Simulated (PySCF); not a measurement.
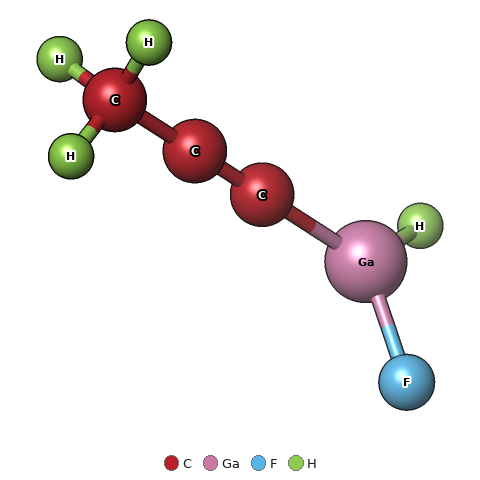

Geometry used (C₃H₄FGa, SMILES CC#[C][GaH][F], singlet).

Simulated rotational absorption lines between 2 and 20 GHz at 10 K: rigid rotor with the equilibrium constants and dipole of one optimised conformer (PBE0-D3(BJ)/def2-SVP, PySCF), commonest isotopes; no centrifugal distortion, hyperfine structure, internal rotation or nuclear-spin weights; lines within 1 MHz of each other are summed. Lines of different type are drawn apart.

### What are the rotational constants, and what kind of rotor is it?

Rotational constants A, B, C = 12.78, 1.261, 1.156 GHz; Ray's κ = −0.98, a near-prolate asymmetric top.

### Which dipole components drive the lines?

|μa|, |μb|, |μc| = 2.97, 1.52, 0.00 D; a-type lines carry 88 % of the intensity in this range.

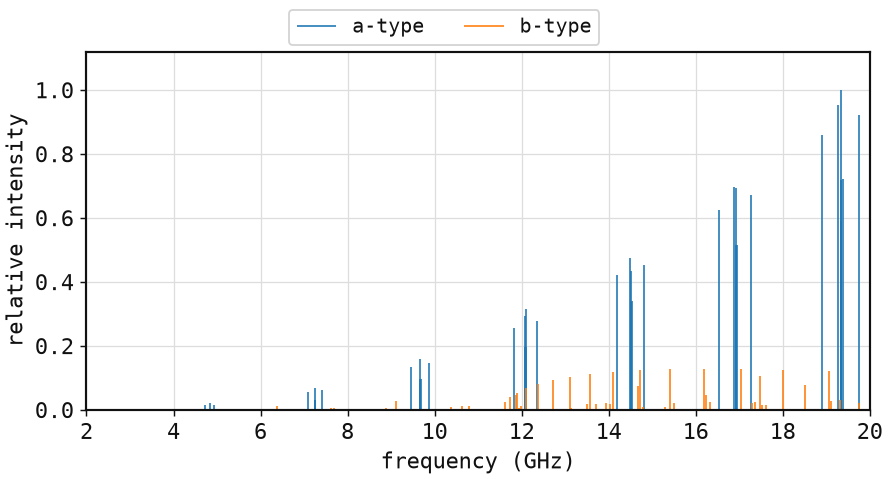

Note: coarse grid, loose stop and no frequency check, small forces are noise and the end may be a saddle.

Timing: the PBE0-D3(BJ)/def2-SVP geometry optimisation behind this (9 atoms in its input) took 66 s on one thread of Arm Neoverse N1, with a peak memory of 0.43 GiB. The host was shared, so the time is rough.
